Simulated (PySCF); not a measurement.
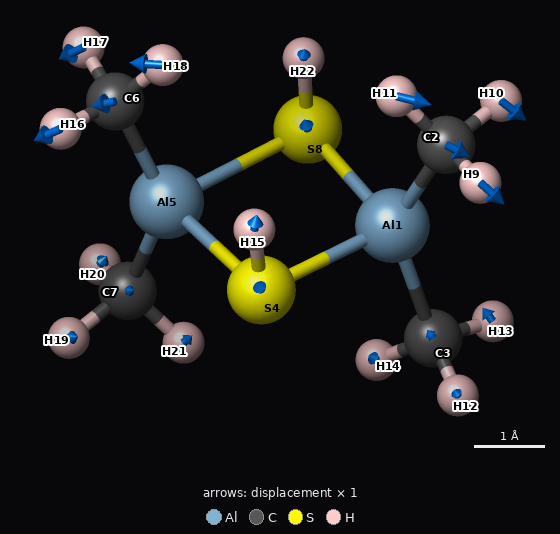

This is a relaxation of C$_{4}$H$_{14}$Al$_{2}$S$_{2}$. The starting structure is drawn; blue arrows show the displacements, at their true length. The two geometries are superimposed by the best rigid fit.

Style: ball-and-stick. Shown from a free direction.

The start comes from GFN2-xTB. Its atoms were then displaced at random by about 0.03 Å.

Computed with PBE0-D3(BJ)/def2-SVP geometry optimisation, gas phase (PySCF 2.14.0, density-fitted response routines). 

Question: What happened in the run?

Answer: The atom that moves furthest after the best rigid fit is H11 (0.52 Å). By element the largest moves are H 0.52 Å, C 0.41 Å, S 0.21 Å, Al 0.08 Å. Some distances before and after: Al1–C3 2.094 → 1.954 Å, Al5–S8 2.491 → 2.394 Å, C3–H12 1.024 → 1.103 Å, S4–H15 1.281 → 1.352 Å. Bond angles that change, for instance: C6–Al5–C7 140.2° → 127.3°, C2–Al1–C3 138.4° → 127.6°, Al5–C7–H20 119.4° → 111.1°. The energy falls by 75.9 kJ/mol in 11 geometry steps.

The PBE0-D3(BJ)/def2-SVP geometry optimisation behind this (22 atoms in its input) took 1.8 min of wall time on 2 threads of Intel Xeon 6975P-C, with a peak memory of 0.97 GiB. The host was shared with other jobs, which can slow a run.
